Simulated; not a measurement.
**AlZrH₄O₂F₃: nudged elastic band (part 2 of 2)**

The same run, continued: AlZrH₄O₂F₃; RKS B3LYP-D4/def2-SVP. It belongs to a series of runs on one base structure; here: band between the two ends.

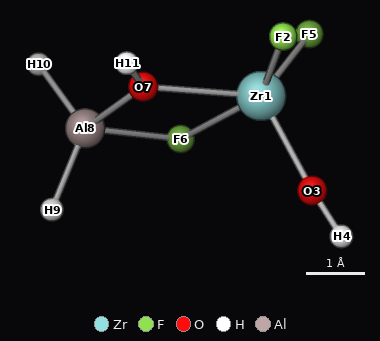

**Figure 1.** The structure as given in the input (ball-and-stick view, seen at a tilt; atoms are numbered from 1 in the order of the input). Sticks mark near contacts.

The last band as extended XYZ, continued:
```
11
Properties=species:S:1:pos:R:3:forces:R:3 image=5 energy=-20187.47104
Zr   -0.1028    0.2636   -0.2241   -0.0115   0.0466   0.0307
F    -0.2937    0.9597    1.6225    0.0275   0.0757  -0.0180
O     1.4024   -0.9136   -0.0897    0.0094  -0.0057  -0.0079
H     2.2491   -1.2942    0.1511    0.0212  -0.0125  -0.0336
F     0.3308    1.9792   -0.9653    0.0783  -0.0309  -0.0586
F    -1.1527   -0.3853   -1.7411   -0.1042   0.0155   0.0909
O    -1.9837   -0.5713    0.7563    0.0382  -0.0613   0.0486
Al   -3.4905   -1.3355    0.2678    0.0349  -0.0132  -0.0539
H    -3.4166   -2.5486   -0.7166    0.0215   0.0032  -0.0313
H    -4.7462   -0.7697    1.0300   -0.0252   0.0042  -0.0280
H    -1.8551   -0.0746    1.5867   -0.0900  -0.0217   0.0611
11
Properties=species:S:1:pos:R:3:forces:R:3 image=6 energy=-20187.23254
Zr   -0.1362    0.2368   -0.2821    0.1584   0.1554   0.1747
F    -0.3524    0.7104    1.7124    0.1783   0.0778  -0.2116
O     1.3913   -0.8949   -0.0933    0.1037  -0.0029  -0.0462
H     2.2132   -1.2754    0.2195    0.0777  -0.0218  -0.0127
F     0.1374    2.0745   -0.7376    0.1453   0.0643  -0.1237
F    -0.8945   -0.3617   -1.9728   -0.1449   0.0199   0.2897
O    -2.0124   -0.4931    0.6203   -0.0275  -0.0549   0.1748
Al   -3.5199   -1.3280    0.3083   -0.0541  -0.0120   0.0174
H    -3.4800   -2.5418   -0.6835    0.0319   0.0383  -0.0313
H    -4.7453   -0.7939    1.1339   -0.0368  -0.0070   0.0129
H    -1.6603   -0.0232    1.4526   -0.4320  -0.2571  -0.2440
11
Properties=species:S:1:pos:R:3:forces:R:3 image=7 energy=-20186.92351
Zr   -0.2623    0.1645   -0.4014   -0.0162  -0.0265  -0.0189
F    -0.4547    0.5607    1.9153    0.0317   0.0373   0.0250
O     1.3067   -0.8927   -0.1091    0.0052   0.0257   0.0204
H     2.1524   -1.2686    0.1436   -0.0067  -0.0204  -0.0136
F     0.0294    2.0540   -0.5408    0.0029   0.0044   0.0003
F    -0.8166   -0.2646   -2.1873    0.0030   0.0034   0.0014
O    -1.9863   -0.4816    0.5007    0.0099  -0.0339  -0.0328
Al   -3.4843   -1.3232    0.2847   -0.0177   0.0344  -0.0408
H    -3.5173   -2.5267   -0.7325    0.0030  -0.0064   0.0091
H    -4.7100   -0.8219    1.1417    0.0050  -0.0171   0.0212
H    -1.3161    0.1098    1.6629   -0.0199  -0.0010   0.0286
11
Properties=species:S:1:pos:R:3:forces:R:3 image=8 energy=-20186.93176
Zr   -0.2599    0.1702   -0.4231    0.0009   0.0138  -0.0153
F    -0.4983    0.6364    1.8981   -0.0075  -0.0118  -0.0031
O     1.3002   -0.8766   -0.0615    0.0224  -0.0196   0.0199
H     2.1188   -1.3147    0.1806   -0.0233   0.0162  -0.0136
F     0.0252    2.0604   -0.5808   -0.0009  -0.0041  -0.0001
F    -0.7394   -0.2839   -2.2226    0.0026  -0.0002   0.0036
O    -1.9834   -0.4842    0.4593    0.0097  -0.0079   0.0022
Al   -3.4777   -1.3403    0.2923   -0.0275  -0.0141  -0.0066
H    -3.7030   -2.2132   -1.0024    0.0058   0.0162   0.0195
H    -4.5065   -1.1969    1.4821    0.0149  -0.0017  -0.0116
H    -1.3351    0.1524    1.6558    0.0028   0.0132   0.0052
```

The run was set up as follows.

The input:
```yaml
crystal:
  periodic: [false, false, false]
  atoms:
    - { symbol: Zr, position_ang: [-0.217002, 0.3309, 0.170895] }
    - { symbol: F, position_ang: [0.287039, 0.928657, 1.924798] }
    - { symbol: O, position_ang: [1.1939, -0.840666, -0.341307] }
    - { symbol: H, position_ang: [1.948736, -1.378253, -0.590098] }
    - { symbol: F, position_ang: [-0.201864, 1.99424, -0.771074] }
    - { symbol: F, position_ang: [-1.69868, -0.45238, -1.210021] }
    - { symbol: O, position_ang: [-1.925515, -0.535035, 1.168051] }
    - { symbol: Al, position_ang: [-3.037631, -1.166319, -0.193455] }
    - { symbol: H, position_ang: [-3.000642, -2.743703, -0.287895] }
    - { symbol: H, position_ang: [-4.349948, -0.295016, -0.316391] }
    - { symbol: H, position_ang: [-2.057494, -0.532724, 2.124198] }
basis:
  gaussian: { orbitals: def2-SVP }
hamiltonian:
  xc: b3lyp
  dispersion: d4
neb:
  order_check: false
  images: 7
  f_tol: 0.05
  max_iterations: 60
  final_atoms:
    - { symbol: Zr, position_ang: [-0.25992544, 0.17016324, -0.42310743] }
    - { symbol: F, position_ang: [-0.49831134, 0.63640603, 1.89806368] }
    - { symbol: O, position_ang: [1.30022004, -0.87656048, -0.06154049] }
    - { symbol: H, position_ang: [2.11877337, -1.31472874, 0.18061717] }
    - { symbol: F, position_ang: [0.02524711, 2.0604417, -0.58079721] }
    - { symbol: F, position_ang: [-0.73944838, -0.28389366, -2.22255789] }
    - { symbol: O, position_ang: [-1.98336253, -0.48417873, 0.45926333] }
    - { symbol: Al, position_ang: [-3.47773255, -1.3402842, 0.29230411] }
    - { symbol: H, position_ang: [-3.70302364, -2.21314993, -1.00244354] }
    - { symbol: H, position_ang: [-4.50647167, -1.19689873, 1.48208528] }
    - { symbol: H, position_ang: [-1.33506599, 0.15238449, 1.65581399] }
  initial_path:
    images:
      - { positions_ang: [[-0.217002, 0.3309, 0.170895], [0.287039, 0.928657, 1.924798], [1.1939, -0.840666, -0.341307], [1.948736, -1.378253, -0.590098], [-0.201864, 1.99424, -0.771074], [-1.69868, -0.45238, -1.210021], [-1.925515, -0.535035, 1.168051], [-3.037631, -1.166319, -0.193455], [-3.000642, -2.743703, -0.287895], [-4.349948, -0.295016, -0.316391], [-2.057494, -0.532724, 2.124198]] }
      - { positions_ang: [[-0.15776036, 0.23631642, 0.13708113], [0.19908938, 0.69716335, 2.03448831], [1.39401367, -0.66405458, -0.40111791], [2.03123617, -1.30859646, -0.60912878], [-0.35804412, 1.89242805, -0.75086709], [-1.51105591, -0.7496508, -1.06380776], [-2.00744313, -0.38838832, 1.05072427], [-3.172069, -1.09444902, -0.15656256], [-3.08679014, -2.64886638, -0.3317054], [-4.50357238, -0.27348673, -0.30762196], [-1.8867052, -0.38871454, 2.07621874]] }
      - { positions_ang: [[-0.09851871, 0.14173285, 0.10326727], [0.11113977, 0.4656697, 2.14417862], [1.59412735, -0.48744317, -0.46092882], [2.11373634, -1.23893992, -0.62815957], [-0.51422424, 1.79061611, -0.73066019], [-1.32343182, -1.0469216, -0.91759452], [-2.08937125, -0.24174164, 0.93339754], [-3.30650699, -1.02257904, -0.11967012], [-3.17293827, -2.55402976, -0.37551579], [-4.65719677, -0.25195745, -0.29885291], [-1.71591639, -0.24470507, 2.02823949]] }
      - { positions_ang: [[-0.03927707, 0.04714927, 0.0694534], [0.02319015, 0.23417604, 2.25386893], [1.79424102, -0.31083175, -0.52073973], [2.19623652, -1.16928338, -0.64719035], [-0.67040436, 1.68880416, -0.71045328], [-1.13580774, -1.3441924, -0.77138127], [-2.17129938, -0.09509495, 0.81607081], [-3.44094499, -0.95070906, -0.08277767], [-3.25908641, -2.45919314, -0.41932619], [-4.81082115, -0.23042818, -0.29008387], [-1.54512759, -0.10069561, 1.98026023]] }
      - { positions_ang: [[0.01996457, -0.04743431, 0.03563954], [-0.06475947, 0.00268239, 2.36355924], [1.99435469, -0.13422034, -0.58055064], [2.27873669, -1.09962684, -0.66622113], [-0.82658448, 1.58699222, -0.69024638], [-0.94818365, -1.6414632, -0.62516803], [-2.25322751, 0.05155173, 0.69874408], [-3.57538299, -0.87883908, -0.04588523], [-3.34523455, -2.36435652, -0.46313659], [-4.96444553, -0.20889891, -0.28131482], [-1.37433879, 0.04331386, 1.93228098]] }
      - { positions_ang: [[-0.05000793, 0.00696508, -0.0790472], [-0.17314744, 0.1611133, 2.24718535], [1.82082103, -0.31980537, -0.4507981], [2.23874586, -1.15340231, -0.45451156], [-0.61362658, 1.70535459, -0.66288409], [-0.89599983, -1.30207082, -1.0245155], [-2.18576126, -0.08238089, 0.63887389], [-3.55097038, -0.99420036, 0.03866211], [-3.43468182, -2.32655487, -0.59796333], [-4.84995207, -0.45589886, 0.1595352], [-1.36452059, 0.07058152, 1.86316423]] }
      - { positions_ang: [[-0.11998043, 0.06136447, -0.19373395], [-0.28153541, 0.31954421, 2.13081146], [1.64728737, -0.50539041, -0.32104557], [2.19875503, -1.20717779, -0.24280198], [-0.40066868, 1.82371696, -0.63552179], [-0.84381601, -0.96267843, -1.42386296], [-2.11829502, -0.2163135, 0.57900371], [-3.52655777, -1.10956164, 0.12320944], [-3.52412909, -2.28875322, -0.73279007], [-4.7354586, -0.70289882, 0.60038523], [-1.35470239, 0.09784918, 1.79404748]] }
      - { positions_ang: [[-0.18995294, 0.11576385, -0.30842069], [-0.38992337, 0.47797512, 2.01443757], [1.47375371, -0.69097545, -0.19129303], [2.1587642, -1.26095326, -0.03109241], [-0.18771079, 1.94207933, -0.6081595], [-0.79163219, -0.62328605, -1.82321043], [-2.05082877, -0.35024611, 0.51913352], [-3.50214516, -1.22492292, 0.20775678], [-3.61357636, -2.25095158, -0.8676168], [-4.62096513, -0.94989877, 1.04123525], [-1.34488419, 0.12511683, 1.72493074]] }
      - { positions_ang: [[-0.25992544, 0.17016324, -0.42310743], [-0.49831134, 0.63640603, 1.89806368], [1.30022004, -0.87656048, -0.06154049], [2.11877337, -1.31472874, 0.18061717], [0.02524711, 2.0604417, -0.58079721], [-0.73944838, -0.28389366, -2.22255789], [-1.98336253, -0.48417873, 0.45926333], [-3.47773255, -1.3402842, 0.29230411], [-3.70302364, -2.21314993, -1.00244354], [-4.50647167, -1.19689873, 1.48208528], [-1.33506599, 0.15238449, 1.65581399]] }
```

Command:
```bash
dft run input.yaml --threads 4 --pin off --max-ram 5120MiB --backend cpu --events-out ev --progress --plain --runs-dir out
```

Summary:

| quantity | value |
| --- | --- |
| outcome | converged |
| highest image above the start | 1.790 eV |
| highest image above the end | 0.008 eV |
| hardware | 4 threads of Arm Neoverse V1, 24 GiB of memory available, shared host |
| wall time | 11 min (CPU time 40 min) |
| peak memory | 0.44 GiB |

Remarks:

Whether the highest image is a saddle point, and of what order, was not checked.
